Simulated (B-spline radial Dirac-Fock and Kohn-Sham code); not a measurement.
Neutral Cm, M1 (3s) edge at 6337.0 eV. Level of theory: first Born approximation, a Dirac–Hartree–Slater potential with a Latter tail, continuum alone (no white lines); calculated with a B-spline radial code.

What should this plot look like? The generalised oscillator strength of one subshell against momentum transfer, at the energies in the key.

At 300 eV above the edge the optical limit (small q) is 0.0860 keV⁻¹; the strength rises to 0.166 keV⁻¹ at q ≈ 17 bohr⁻¹ (the Bethe ridge) and has dropped to half near q ≈ 27 bohr⁻¹. At 80 eV above the edge the optical limit is 0.0898 keV⁻¹.

The computed plot:

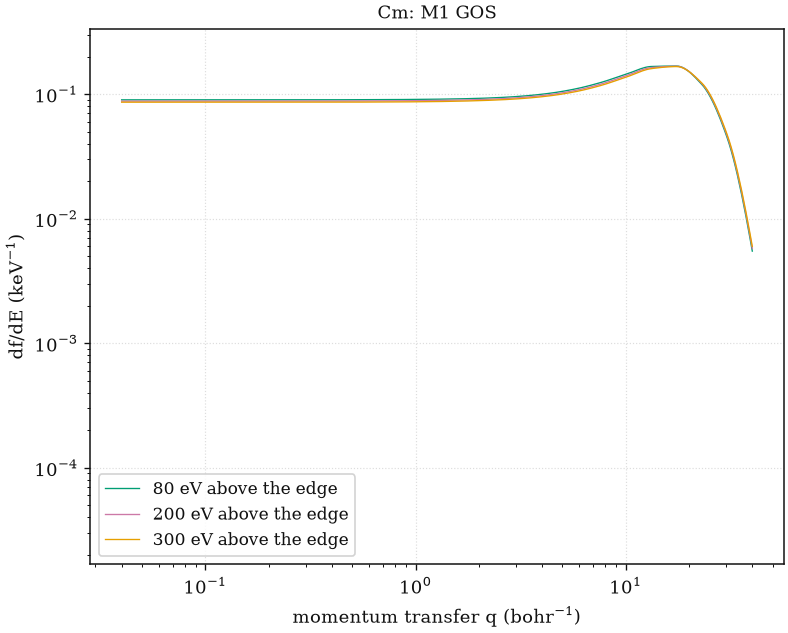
